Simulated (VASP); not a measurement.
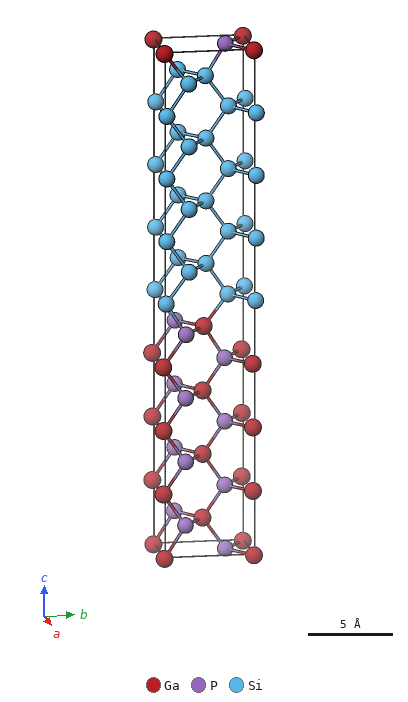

**Figure 1.** The structure as given in the input (ball-and-stick view of the cell of the calculation, seen slightly off an axis). An atom can appear more than once, as a periodic image.

**Run report: GaSi2P, potential calculation (part 1 of 3)**

System: GaSi2P (interface cell, 32 atoms in the cell).
Method: Kohn-Sham DFT of a periodic cell, PBE, VASP PAW PBE potentials, recommended, no spin polarisation (VASP 6.6.1).

## INCAR
```
SYSTEM = GaSi2P
PREC     = Accurate       ! precision mode
ENCUT    = 520            ! plane-wave cutoff, eV
EDIFF    = 1E-6           ! SCF threshold, eV
ISMEAR   = 0              ! smearing method
SIGMA    = 0.05           ! smearing width, eV
LREAL    = .False.        ! projectors in reciprocal space
LASPH    = .True.         ! aspherical terms in the spheres
NELM     = 60             ! most SCF steps
ALGO     = Normal         ! electronic algorithm
ISIF     = 2              ! what is computed and relaxed
LWAVE    = .False.        ! write WAVECAR
LCHARG   = .True.         ! write CHGCAR
GGA      = PE             ! functional
LVHAR    = .True.       
KPAR     = 8
```

## KPOINTS
```
regular mesh
0
Gamma
  6 4 1
  0 0 0
```

## POSCAR
```
GaSi2P                                  
1.0
    3.8548809918      0.0000000000      0.0000000000
    0.0000000000      5.4516249800      0.0000000000
    0.0000000000      0.0000000000     31.1414699676
  Ga              P               Si            
     8     8    16
Direct
     0.0000000000000000    0.9938038437210786    0.9975732008362814
     0.5000000000000000    0.4795463910053133    0.0614447378295817
     0.0000000000000000    0.9818801270477105    0.1250614057993764
     0.5000000000000000    0.4821748971650308    0.1874871438047200
     0.0000000000000000    0.9821750359938165    0.2508567021562783
     0.5000000000000000    0.4818640802995522    0.3132776063505389
     0.0000000000000000    0.9795184436115373    0.3768856145368427
     0.5000000000000000    0.4937595433203760    0.4407371472373400
     0.0000000000000000    0.2276505948104345    0.0621524989167134
     0.5000000000000000    0.7348392999751691    0.9986586216313006
     0.0000000000000000    0.2298558384854081    0.1879221687897527
     0.5000000000000000    0.7294729029103741    0.1243622116883183
     0.0000000000000000    0.2294730126878731    0.3139782072091765
     0.5000000000000000    0.7298570256060568    0.2504220046712686
     0.0000000000000000    0.2348511822381592    0.4396487317840602
     0.5000000000000000    0.7276525752695977    0.3761753864392565
     0.0000000000000000    0.0120623255961466    0.5019888762680981
     0.5000000000000000    0.5198722853730647    0.5646526584001488
     0.0000000000000000    0.2700496585506005    0.5633473421093413
     0.5000000000000000    0.7635950294171353    0.5022562024394329
     0.0000000000000000    0.0187009559136453    0.6254999621347285
     0.5000000000000000    0.5190709849356204    0.6885376090509759
     0.0000000000000000    0.2688033099330740    0.6876437695993342
     0.5000000000000000    0.7686561667185011    0.6265671805525775
     0.0000000000000000    0.0190728215473161    0.7497231796004511
     0.5000000000000000    0.5186962020377854    0.8127606700859267
     0.0000000000000000    0.2686589723497863    0.8116945738949327
     0.5000000000000000    0.7687992412768792    0.7506154472825983
     0.0000000000000000    0.0198901927777792    0.8736182148946932
     0.5000000000000000    0.5120862031987103    0.9362980110947301
     0.0000000000000000    0.2635662655155430    0.9360305355481019
     0.5000000000000000    0.7700445907109236    0.8749203093631205
```

Hardware: 8 threads of AMD EPYC (Zen 5), 176 GiB of memory available, shared host.

Launched with:
```bash
cat potpaw_PBE.64/Ga_d/POTCAR potpaw_PBE.64/P/POTCAR potpaw_PBE.64/Si/POTCAR > POTCAR
mpirun -np 8 vasp_std > vasp.out
```

## OSZICAR
```
N       E                     dE             d eps       ncg     rms          rms(c)
DAV:   1     0.215547380937E+04    0.21555E+04   -0.80416E+04  3088   0.198E+03
DAV:   2     0.285733061923E+03   -0.18697E+04   -0.18147E+04  3272   0.572E+02
DAV:   3    -0.119766824829E+03   -0.40550E+03   -0.37307E+03  3768   0.194E+02
DAV:   4    -0.160063942640E+03   -0.40297E+02   -0.39519E+02  3704   0.576E+01
DAV:   5    -0.162828419675E+03   -0.27645E+01   -0.27455E+01  4664   0.161E+01    0.181E+01
DAV:   6    -0.160049487609E+03    0.27789E+01   -0.53865E+00  4552   0.134E+01    0.111E+01
DAV:   7    -0.159481569715E+03    0.56792E+00   -0.40660E+00  3492   0.582E+00    0.189E+00
DAV:   8    -0.159455154585E+03    0.26415E-01   -0.55655E-01  3624   0.614E+00    0.869E-01
DAV:   9    -0.159466742039E+03   -0.11587E-01   -0.18458E-01  3776   0.212E+00    0.413E-01
DAV:  10    -0.159466146045E+03    0.59599E-03   -0.26941E-02  4004   0.194E+00    0.186E-01
DAV:  11    -0.159467548314E+03   -0.14023E-02   -0.74502E-03  3640   0.627E-01    0.798E-02
DAV:  12    -0.159467805363E+03   -0.25705E-03   -0.27175E-03  4216   0.410E-01    0.489E-02
DAV:  13    -0.159467830312E+03   -0.24950E-04   -0.54513E-04  3592   0.195E-01    0.296E-02
DAV:  14    -0.159467868648E+03   -0.38335E-04   -0.17697E-04  3764   0.106E-01    0.142E-02
DAV:  15    -0.159467873559E+03   -0.49118E-05   -0.56086E-05  3536   0.615E-02    0.907E-03
DAV:  16    -0.159467876107E+03   -0.25476E-05   -0.27003E-05  3992   0.451E-02    0.360E-03
DAV:  17    -0.159467877270E+03   -0.11633E-05   -0.14969E-05  3216   0.177E-02    0.229E-03
DAV:  18    -0.159467877264E+03    0.62391E-08   -0.62862E-07  1952   0.463E-03
   1 F= -.15946788E+03 E0= -.15946788E+03  d E =-.876214E-15
```

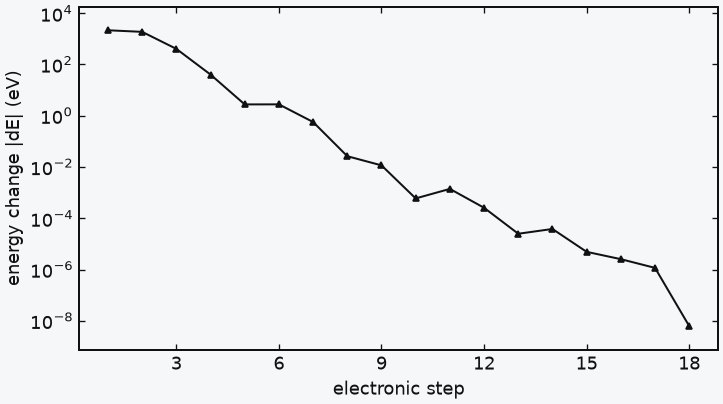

**Figure 2.** Convergence of the self-consistent field: energy change |dE| against the electronic step. It takes 18 electronic steps.

## Parts of OUTCAR
```
SYSTEM = GaSi2P
   PREC = Accurate
   ENCUT = 520
   EDIFF = 1E-6
   ISMEAR = 0
   LREAL = .False.
   LASPH = .True.
   NELM = 60
   ISIF = 2
   GGA = PE

 ion  position               nearest neighbor table
   1  0.000  0.994  0.998-   9 2.38  10 2.39  10 2.39  31 2.42
   2  0.500  0.480  0.061-   9 2.37   9 2.37  12 2.39  10 2.40
   3  0.000  0.982  0.125-  12 2.37  12 2.37   9 2.37  11 2.38
   4  0.500  0.482  0.187-  11 2.37  11 2.37  14 2.38  12 2.38
   5  0.000  0.982  0.251-  14 2.37  14 2.37  11 2.38  13 2.38
   6  0.500  0.482  0.313-  13 2.37  13 2.37  16 2.37  14 2.38
   7  0.000  0.980  0.377-  16 2.37  16 2.37  13 2.39  15 2.40
   8  0.500  0.494  0.441-  16 2.38  15 2.39  15 2.39  20 2.42
   9  0.000  0.228  0.062-   2 2.37   2 2.37   3 2.37   1 2.38
  10  0.500  0.735  0.999-  30 2.29   1 2.39   1 2.39   2 2.40
  11  0.000  0.230  0.188-   4 2.37   4 2.37   3 2.38   5 2.38
  12  0.500  0.729  0.124-   3 2.37   3 2.37   4 2.38   2 2.39
  13  0.000  0.229  0.314-   6 2.37   6 2.37   5 2.38   7 2.39
  14  0.500  0.730  0.250-   5 2.37   5 2.37   6 2.38   4 2.38
  15  0.000  0.235  0.440-  17 2.29   8 2.39   8 2.39   7 2.40
  16  0.500  0.728  0.376-   7 2.37   7 2.37   6 2.37   8 2.38
  17  0.000  0.012  0.502-  15 2.29  20 2.36  20 2.36  19 2.37
  18  0.500  0.520  0.565-  20 2.35  24 2.36  19 2.36  19 2.36
  19  0.000  0.270  0.563-  18 2.36  18 2.36  21 2.37  17 2.37
  20  0.500  0.764  0.502-  18 2.35  17 2.36  17 2.36   8 2.42
  21  0.000  0.019  0.625-  24 2.36  24 2.36  23 2.37  19 2.37
  22  0.500  0.519  0.689-  24 2.36  23 2.36  23 2.36  28 2.36
  23  0.000  0.269  0.688-  22 2.36  22 2.36  25 2.36  21 2.37
  24  0.500  0.769  0.627-  18 2.36  21 2.36  21 2.36  22 2.36
  25  0.000  0.019  0.750-  27 2.36  28 2.36  28 2.36  23 2.36
  26  0.500  0.519  0.813-  27 2.36  27 2.36  28 2.37  32 2.37
  27  0.000  0.269  0.812-  29 2.36  26 2.36  26 2.36  25 2.36
  28  0.500  0.769  0.751-  25 2.36  25 2.36  22 2.36  26 2.37
  29  0.000  0.020  0.874-  31 2.35  27 2.36  32 2.36  32 2.36
  30  0.500  0.512  0.936-  10 2.29  31 2.36  31 2.36  32 2.37
  31  0.000  0.264  0.936-  29 2.35  30 2.36  30 2.36   1 2.42
  32  0.500  0.770  0.875-  29 2.36  29 2.36  26 2.37  30 2.37

  LATTYP: Found a simple orthorhombic cell.
 ALAT       =     3.8548809918
 B/A-ratio  =     1.4142135624
 C/A-ratio  =     8.0784517171

  Lattice vectors:

 A1 = (   3.8548809918,   0.0000000000,   0.0000000000)
 A2 = (   0.0000000000,   5.4516249800,   0.0000000000)
 A3 = (   0.0000000000,   0.0000000000,  31.1414699676)

Analysis of symmetry for initial positions (statically):
=====================================================================
 Subroutine PRICEL returns:
 Original cell was already a primitive cell.

 Routine SETGRP: Setting up the symmetry group for a
 simple orthorhombic supercell.

 Subroutine GETGRP returns: Found  2 space group operations
 (whereof  2 operations were pure point group operations)
 out of a pool of  8 trial point group operations.

The static configuration has the point symmetry C_1h.

Analysis of symmetry for dynamics (positions and initial velocities):
=====================================================================
 Subroutine PRICEL returns:
 Original cell was already a primitive cell.

 Routine SETGRP: Setting up the symmetry group for a
 simple orthorhombic supercell.

 Subroutine GETGRP returns: Found  2 space group operations
 (whereof  2 operations were pure point group operations)
 out of a pool of  8 trial point group operations.

The dynamic configuration has the point symmetry C_1h.

 Subroutine INISYM returns: Found  2 space group operations
 (whereof  2 operations are pure point group operations),
 and found     1 'primitive' translations

----------------------------------------------------------------------------------------

                                     Primitive cell

  volume of cell :     654.4494

  direct lattice vectors                    reciprocal lattice vectors
     3.854880992  0.000000000  0.000000000     0.259411381  0.000000000  0.000000000
     0.000000000  5.451624980  0.000000000     0.000000000  0.183431546  0.000000000
     0.000000000  0.000000000 31.141469968     0.000000000  0.000000000  0.032111522

  length of vectors
     3.854880992  5.451624980 31.141469968     0.259411381  0.183431546  0.032111522

  position of ions in fractional coordinates (direct lattice)
     0.000000000  0.993803844  0.997573201
     0.500000000  0.479546391  0.061444738
     0.000000000  0.981880127  0.125061406
     0.500000000  0.482174897  0.187487144
     0.000000000  0.982175036  0.250856702
     0.500000000  0.481864080  0.313277606
     0.000000000  0.979518444  0.376885615
     0.500000000  0.493759543  0.440737147
     0.000000000  0.227650595  0.062152499
     0.500000000  0.734839300  0.998658622
     0.000000000  0.229855838  0.187922169
     0.500000000  0.729472903  0.124362212
     0.000000000  0.229473013  0.313978207
     0.500000000  0.729857026  0.250422005
     0.000000000  0.234851182  0.439648732
     0.500000000  0.727652575  0.376175386
     0.000000000  0.012062326  0.501988876
     0.500000000  0.519872285  0.564652658
     0.000000000  0.270049659  0.563347342
     0.500000000  0.763595029  0.502256202
     0.000000000  0.018700956  0.625499962
     0.500000000  0.519070985  0.688537609
     0.000000000  0.268803310  0.687643770
     0.500000000  0.768656167  0.626567181
     0.000000000  0.019072822  0.749723180
     0.500000000  0.518696202  0.812760670
     0.000000000  0.268658972  0.811694574
     0.500000000  0.768799241  0.750615447
     0.000000000  0.019890193  0.873618215
     0.500000000  0.512086203  0.936298011
     0.000000000  0.263566266  0.936030536
     0.500000000  0.770044591  0.874920309

  ion indices of the primitive-cell ions
   primitive index   ion index
                 1           1
                 2           2
                 3           3
                 4           4
                 5           5
                 6           6
                 7           7
                 8           8
                 9           9
                10          10
                11          11
                12          12
                13          13
                14          14
                15          15
                16          16
                17          17
                18          18
                19          19
                20          20
                21          21
                22          22
                23          23
                24          24
                25          25
                26          26
                27          27
                28          28
                29          29
                30          30
                31          31
                32          32

----------------------------------------------------------------------------------------

 KPOINTS: regular mesh

Automatic generation of k-mesh.
 Grid dimensions read from file:
 generate k-points for:    6    4    1

 Generating k-lattice:

  Cartesian coordinates                     Fractional coordinates (reciprocal lattice)
     0.043235230  0.000000000  0.000000000     0.166666667  0.000000000  0.000000000
     0.000000000  0.045857887  0.000000000     0.000000000  0.250000000  0.000000000
     0.000000000  0.000000000  0.032111522     0.000000000  0.000000000  1.000000000

  Length of vectors
     0.043235230  0.045857887  0.032111522

  Shift w.r.t. Gamma in fractional coordinates (k-lattice)
     0.000000000  0.000000000  0.000000000

 Subroutine IBZKPT returns following result:
 ===========================================

 Found     12 irreducible k-points:

 Following reciprocal coordinates:
            Coordinates               Weight
  0.000000  0.000000  0.000000      1.000000
  0.166667  0.000000  0.000000      2.000000
  0.333333  0.000000  0.000000      2.000000
  0.500000  0.000000  0.000000      1.000000
  0.000000  0.250000  0.000000      2.000000
  0.166667  0.250000  0.000000      4.000000
  0.333333  0.250000  0.000000      4.000000
  0.500000  0.250000  0.000000      2.000000
  0.000000  0.500000  0.000000      1.000000
  0.166667  0.500000  0.000000      2.000000
  0.333333  0.500000  0.000000      2.000000
  0.500000  0.500000  0.000000      1.000000
   k-points           NKPTS =     12   k-points in BZ     NKDIM =     12   number of bands    NBANDS=    124
   number of dos      NEDOS =    301   number of ions     NIONS =     32
   total plane-waves  NPLWV = 302400
   dimension x,y,z NGX =    30 NGY =   42 NGZ =  240
   dimension x,y,z NGXF=    60 NGYF=   84 NGZF=  480
   ions per type =               8   8  16
   NGX,Y,Z   is equivalent  to a cutoff of  12.94, 12.81, 12.81 a.u.
   NGXF,Y,Z  is equivalent  to a cutoff of  25.88, 25.62, 25.62 a.u.
 SYSTEM =  GaSi2P
   PREC   = accura    normal or accurate (medium, high low for compatibility)
   ISTART =      0    job   : 0-new  1-cont  2-samecut
   ICHARG =      2    charge: 1-file 2-atom 10-const
   ISPIN  =      1    spin polarized calculation?
   LNONCOLLINEAR =      F non collinear calculations
   LSORBIT =      F    spin-orbit coupling
   LASPH  =      T    aspherical Exc in radial PAW
   ENCUT  =  520.0 eV  38.22 Ry    6.18 a.u.   7.17 10.14 57.90*2*pi/ulx,y,z
   NELM   =     60;   NELMIN=  2; NELMDL= -5     # of ELM steps
   EDIFF  = 0.1E-05   stopping-criterion for ELM
   LREAL  =      F    real-space projection
   EDIFFG = 0.1E-04   stopping-criterion for IOM
   NSW    =      0    number of steps for IOM
   IBRION =     -1    ionic relax: 0-MD 1-quasi-New 2-CG
   NFREE  =      0    steps in history (QN), initial steepest desc. (CG)
   ISIF   =      2    stress and relaxation
   ISYM   =      2    0-nonsym 1-usesym 2-fastsym
   POTIM  = 0.5000    time-step for ionic-motion
   TEBEG  =    0.0;   TEEND  =   0.0 temperature during run
   PSTRESS=    0.0 pullay stress
   NELECT =     208.0000    total number of electrons
   NUPDOWN=      -1.0000    fix difference up-down
   EMIN   =  10.00;   EMAX   =-10.00  energy-range for DOS
   EFERMI =   0.00;   METHOD = LEGACY
   ISMEAR =     0;   SIGMA  =   0.05  broadening in eV -4-tet -1-fermi 0-gaus
   EFERMI_NEDOS =   21; number of points for ismear=-14 and -15
   IALGO  =     38    algorithm
   IMIX   =      4    mixing-type and parameters
     AMIX     =   0.40;   BMIX     =  1.00
     AMIX_MAG =   1.60;   BMIX_MAG =  1.00
  volume/ion in A,a.u.               =      20.45       138.01
  Fermi-wavevector in a.u.,A,eV,Ry     =   1.117216  2.111233 16.982414  1.248172
  Thomas-Fermi vector in A             =   2.253837
   LORBIT       =      0    0 simple, 1 ext, 2 COOP (PROOUT), +10 PAW based schemes
   GGA     = PE    functional components
   LHFCALC =     F    Hartree Fock is set to
   AEXX    =    0.0000 exact exchange contribution
   IVDW    =     0    specifies the selected vdW correction
   LEPSILON=     F    determine dielectric tensor
   LRPA    =     F    only Hartree local field effects (RPA)
 non-spin polarized calculation
 Gauss-broadening in eV      SIGMA  =   0.05
  energy-cutoff  :      520.00
  volume of cell :      654.45
```

The VASP run behind this (32 atoms in its input) took 3.7 min on 8 MPI ranks of AMD EPYC 9R45 (Zen 5). The machine was shared with other jobs.
